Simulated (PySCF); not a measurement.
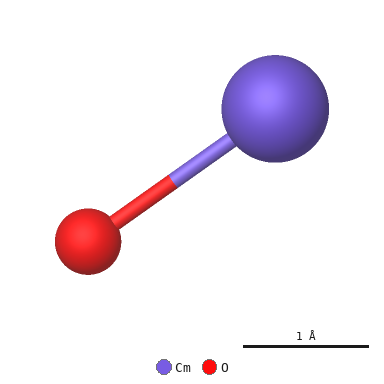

A diatomic species, drawn at its r2SCAN/ANO-RCC-VDZP (UKS) bond length. State: neutral, multiplicity 9. Singly occupied orbitals: π↑↑ δ↑↑ φ↑↑ σ↑↑. Program: PySCF 2.14.0; spin-free X2C-1e, Gaussian nucleus.

Give the equilibrium distance, the harmonic wavenumber and the dissociation energy to ground-configuration atoms with BHandHLYP/ANO-RCC-VDZP (UKS); HF/ANO-RCC-VDZP (ROHF); MP2/ANO-RCC-VDZP (ROHF); PBE0/ANO-RCC-VDZP (UKS); r2SCAN/ANO-RCC-VDZP (UKS).

The species is CmO.

```tsv
level	r_e (Å)	ω_e (cm⁻¹)	D_e (eV)
BHandHLYP/ANO-RCC-VDZP (UKS)	1.846	841	5.93
HF/ANO-RCC-VDZP (ROHF)	1.859	841	3.44
MP2/ANO-RCC-VDZP (ROHF)	1.851	820	7.45
PBE0/ANO-RCC-VDZP (UKS)	1.836	837	7.05
r2SCAN/ANO-RCC-VDZP (UKS)	1.843	827	7.60
```
